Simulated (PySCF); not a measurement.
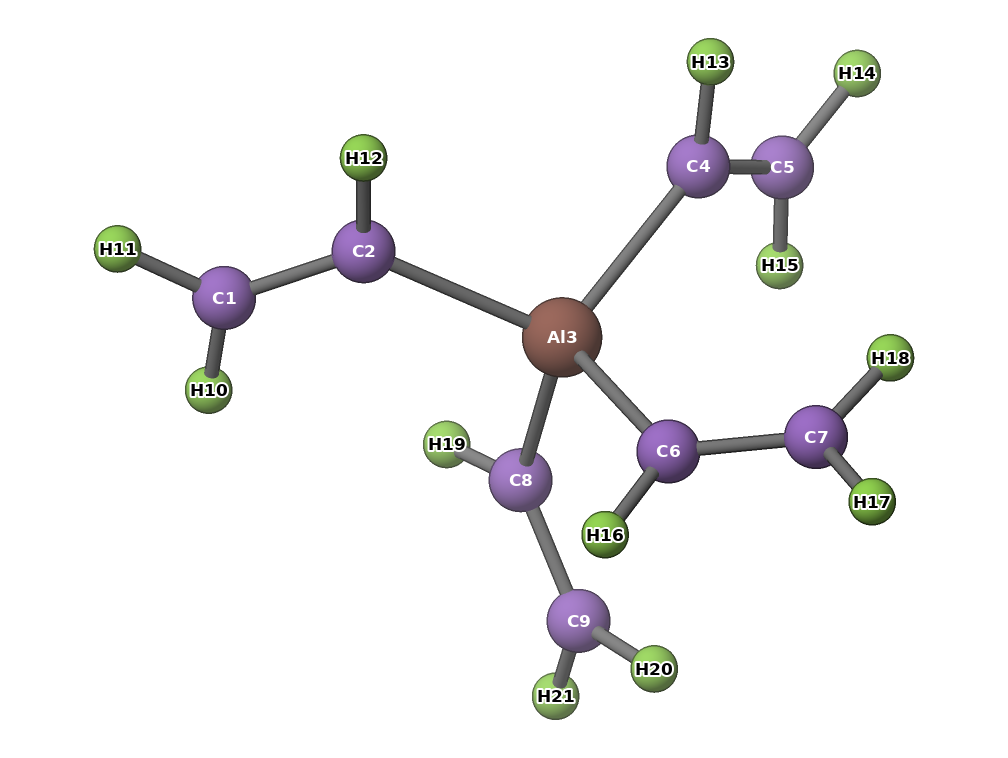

The atoms are numbered. Charge −1, singlet. The geometry was computed by an optimisation with PBE0-D3(BJ)/def2-SVP. No frequency run is at hand to confirm it as a minimum.

What are the angles C1–C2–H12, C2–Al3–C8, Al3–C4–C5, Al3–C4–H13, Al3–C6–H16, Al3–C8–H19, C4–C5–H14, C4–C5–H15, C6–C7–H17, C6–C7–H18, C8–C9–H20, C9–C8–H19?

```tsv
angle	degrees
C1–C2–H12	114.2
C2–Al3–C8	109.4
Al3–C4–C5	125.1
Al3–C4–H13	120.6
Al3–C6–H16	120.3
Al3–C8–H19	120.4
C4–C5–H14	124.1
C4–C5–H15	121.0
C6–C7–H17	124.0
C6–C7–H18	121.0
C8–C9–H20	121.1
C9–C8–H19	114.3
```

Time and hardware: the PBE0-D3(BJ)/def2-SVP geometry optimisation behind this (21 atoms in its input) took 4 min of wall time on one thread (processor not recorded).
